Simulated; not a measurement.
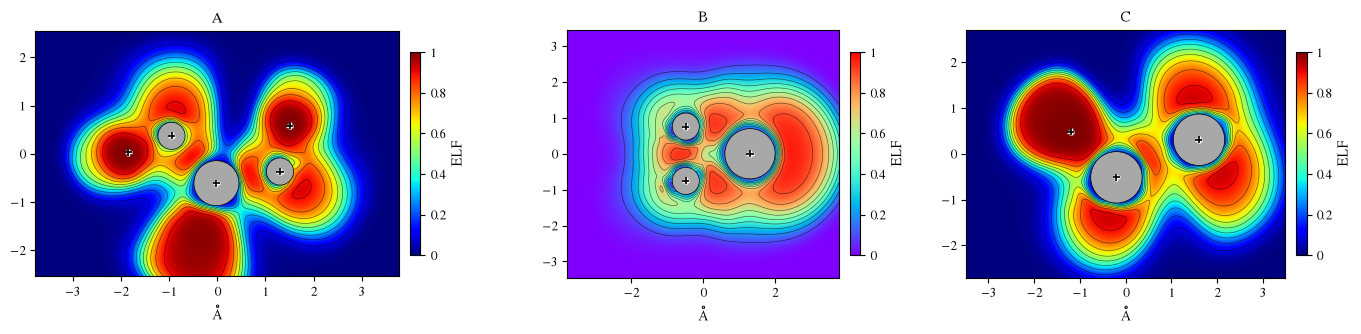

The ELF of 3 systems, each on a plane through atoms (crosses mark nuclei in the plane; grey discs cover the cores).

These are results of isolated molecule in a Gaussian basis; Kohn-Sham density functional theory, functional PBE0, not measurements.

System 1: BH2O2 (doublet), the molecular plane. Geometry: PBE0-D3(BJ)/def2-SVP.

```tsv
atom	x (Å)	y (Å)	z (Å)
B	0.2731	1.1915	2.4781
O	-0.2850	1.5181	1.3037
O	1.4560	0.5421	2.5786
H	0.2527	1.2372	0.5473
H	1.7146	0.3842	3.4914
```

System 2: H2S2, the plane of atoms S2, S1 and H3. Geometry: PBE-D3(BJ)/def2-SVP.

| atom | x (Å) | y (Å) | z (Å) |
| --- | --- | --- | --- |
| S | 0.2673 | 0.3770 | 0.0159 |
| S | -1.6485 | 0.8408 | 0.2327 |
| H | 0.4731 | -0.3087 | -1.1963 |
| H | 0.5562 | -0.8367 | 0.6680 |

System 3: C2H4ClSi (charge −1), the plane of atoms C1, Si4 and C2. Geometry: PBE0-D3(BJ)/def2-SVPD.

```xyz
8

C    -1.0537   -1.0363    0.9999
C    -0.6645   -1.5183   -0.3822
Cl    1.4656    0.7493    0.2567
Si   -0.7479    0.4167   -0.2506
H    -2.0823   -1.2320    1.3288
H    -0.3241   -1.1908    1.8018
H    -1.4350   -2.0336   -0.9698
H     0.3196   -1.9878   -0.4840
```

> Which map belongs to which system?

Panel A is system 1, BH2O2: the plane holds B, O and H. B–O (1.34 Å): the ELF peaks at about 0.90 between the atoms (a short, strongly polar bond). Panel B is system 3, C2H4ClSi: the plane holds C and Si. C–C (1.51 Å): the ELF peaks at about 0.95 between the atoms: a shared electron pair. Panel C is system 2, H2S2: the plane holds S and H. S–S (1.98 Å): the ELF peaks at about 0.85 between the atoms, as expected for localised, covalent bonding.

Cost: 3 timed runs behind this (inputs of 4 to 8 atoms) needed 2.3 to 5.4 s of wall time each, on 1 to 2 threads of Arm Neoverse V2. Launch command of the longest: `dft run input.yaml --threads 2 --pin off --max-ram 4350MiB --events-out events.jsonl --progress --plain --runs-dir runs`. The hosts were shared, so the times are rough. The program was a development build.
